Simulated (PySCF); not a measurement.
## Electronic structure of C₅H₄F₂ in real space

```tsv
atom	x (Å)	y (Å)	z (Å)
C	2.2096	1.1002	-0.7338
C	1.4884	0.2152	-0.3617
C	0.6963	-0.8627	0.0975
F	1.3926	-1.9875	0.3722
C	-0.6259	-0.8574	0.2525
C	-1.4869	0.3221	-0.0470
F	-2.3550	0.5569	0.9938
H	2.8204	1.8877	-1.0626
H	-1.1233	-1.7412	0.6225
H	-0.8975	1.2335	-0.1896
H	-2.1133	0.1359	-0.9298
```

Geometry: GFN2-xTB.

Level of theory: PySCF, PBE0/def2-SVPD, SCF density, gas phase.

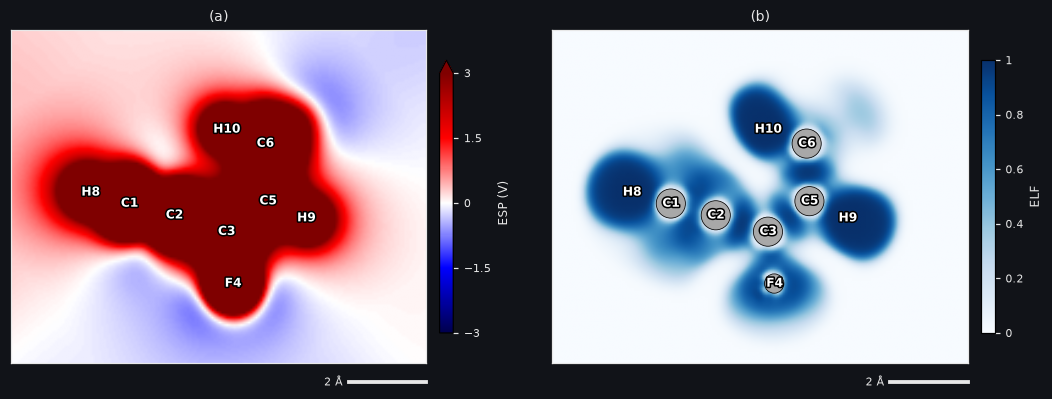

Figure 1. (a) molecular electrostatic potential; (b) ELF on the plane of atoms C2, C3 and F4. Grey discs cover the atomic cores in the ELF map.

Describe what can be read from this map.

- The section cuts through C, F and H sites.
- C–C (1.20 Å): the ELF peaks at about 0.85 between the atoms (a short, multiple covalent bond).
- C–F (1.35 Å): the ELF peaks at about 0.85 between the atoms, as expected for a polar covalent bond.
- C–H (1.05 Å): the ELF climbs to about 1 towards the hydrogen, as it does in any bond to H; a covalent bond by its length.
- C–C (1.33 Å): the ELF peaks at about 0.95 between the atoms (a short, multiple covalent bond).
- The ELF also peaks beside F4, away from the bonds: lone-pair regions.
- In this plane, outside the dense part of the molecule, the potential is most negative (−0.8 V) near F4.

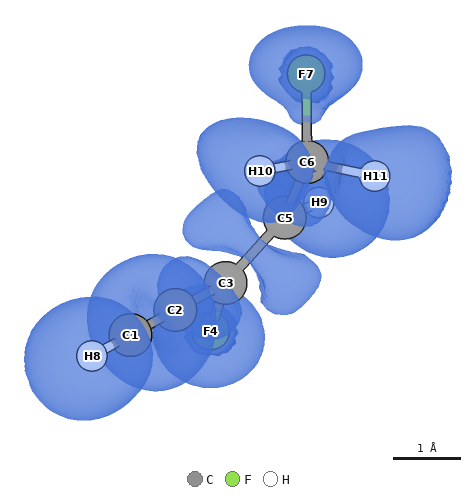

Figure 2. Isosurface of the ELF at 0.75 (blue), seen at an oblique angle. Core shells and regions of very low density are left out.

What do the ELF domains correspond to?

At this value the surface marks out four regions between bonded C–C atoms (shared pairs), four regions around hydrogen nuclei and two regions on F in which the atom's valence shell and bonds are merged.

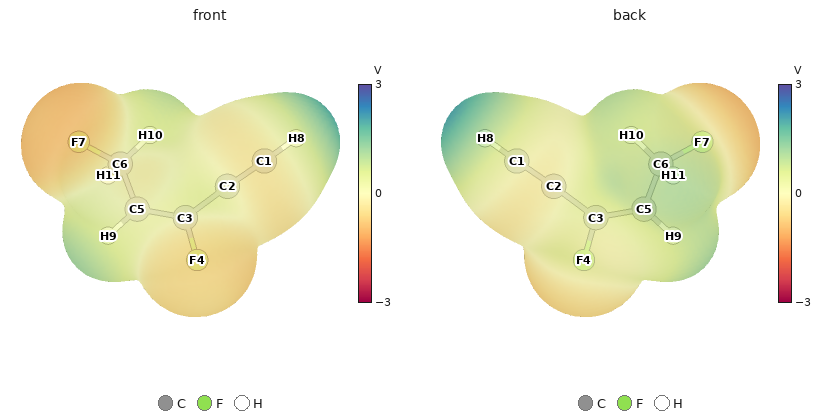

Figure 3. The molecular electrostatic potential painted on the density surface at 0.002 e/bohr³, seen from the front and from behind; the colour scale runs from red (negative) to blue (positive).

Describe the electrostatic potential map.

The most negative region (about −1.0 V, or −23 kcal/mol for a unit charge) lies over F7, the most positive (about +2.0 V, or +46 kcal/mol for a unit charge) over H8.

The TDDFT PBE0/def2-SVPD run behind this (11 atoms in its input) needed 47 s (wall time) on one thread of Arm Neoverse N1, with a peak memory of 0.66 GiB. The host was shared with other jobs, which can slow a run.
